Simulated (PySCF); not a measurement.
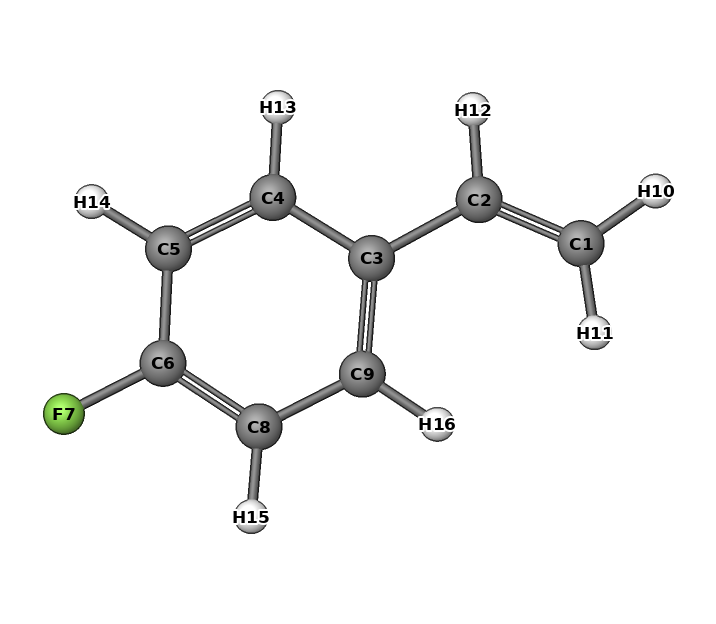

The questions are on isotropic NMR shieldings of the C atoms. Computed geometry: PBE0-D3(BJ)/def2-SVP optimisation. No frequency run is at hand to confirm it as a minimum. Level of theory: GIAO ωB97X-D/pcSseg-1 NMR shielding, non-relativistic, IEF-PCM chloroform (PySCF 2.14.0).

Question: Which C atom is the most shielded (lowest chemical shift)?

Answer: C1 (64.0 ppm).

Question: Which C atom is the least shielded (highest chemical shift)?

Answer: C6 (13.2 ppm).

Question: How wide is the range of C shifts?

Answer: 50.8 ppm.

Give the isotropic NMR shieldings of the C atoms atom by atom.

```tsv
atom	σ (ppm)
C1	64.0
C2	40.6
C3	46.8
C4	45.5
C5	63.0
C6	13.2
C8	62.4
C9	53.0
```

The wB97X-D/pcSseg-1 NMR shielding run behind this (16 atoms in its input) needed 92 s of wall time on one thread (processor not recorded).
